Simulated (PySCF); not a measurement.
Molecule: C₉H₉NS, SMILES CCc1cc2ccsc2cn1.

```xyz
20

C     -2.8777    -0.2663    -1.0589
C     -2.0709     0.1599     0.1610
C     -0.6049     0.3155    -0.1404
C      0.3607    -0.4540     0.4991
C      1.7113    -0.2621     0.1660
C      2.9005    -0.8995     0.6557
C      4.0255    -0.4133     0.0617
S      3.7163     0.8240    -1.1077
C      2.0083     0.7116    -0.8135
C      0.9678     1.4355    -1.4065
N     -0.2926     1.2367    -1.0746
H     -2.5676    -1.2622    -1.4124
H     -2.7198     0.4468    -1.8810
H     -3.9537    -0.3049    -0.8319
H     -2.4458     1.1326     0.5227
H     -2.2027    -0.5580     0.9855
H      0.0723    -1.1941     1.2489
H      2.9072    -1.6815     1.4157
H      5.0544    -0.7208     0.2495
H      1.1745     2.1958    -2.1694
```

Simulated rotational absorption lines between 18 and 26 GHz at 1.5 K: rigid rotor with the equilibrium constants and dipole of one optimised conformer (PBE0-D3(BJ)/def2-SVP, PySCF 2.14.0), commonest isotopes; no centrifugal distortion, hyperfine structure, internal rotation or nuclear-spin weights; lines within 1 MHz of each other are summed.

### What are the rotational constants, and what kind of rotor is it?

Rotational constants A, B, C = 2.767, 0.5808, 0.4973 GHz; Ray's κ = −0.93, a near-prolate asymmetric top.

### Which dipole components drive the lines?

|μa|, |μb|, |μc| = 1.29, 1.85, 0.14 D; b-type lines carry 97 % of the intensity in this range.

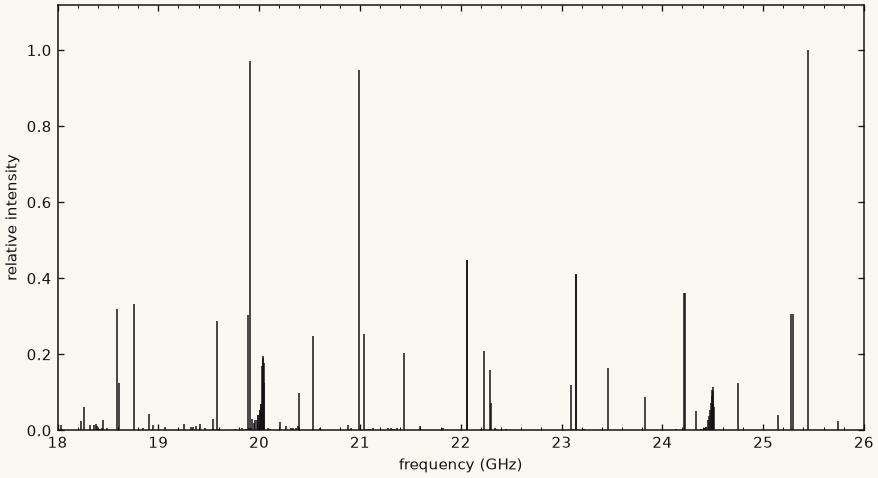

Note: coarse grid, loose stop and no frequency check, small forces are noise and the end may be a saddle.

Timing: the PBE0-D3(BJ)/def2-SVP geometry optimisation behind this (20 atoms in its input) took 1.7 min on 2 threads of AMD EPYC 9R45, with a peak memory of 1 GiB. The host was shared, so the time is rough.
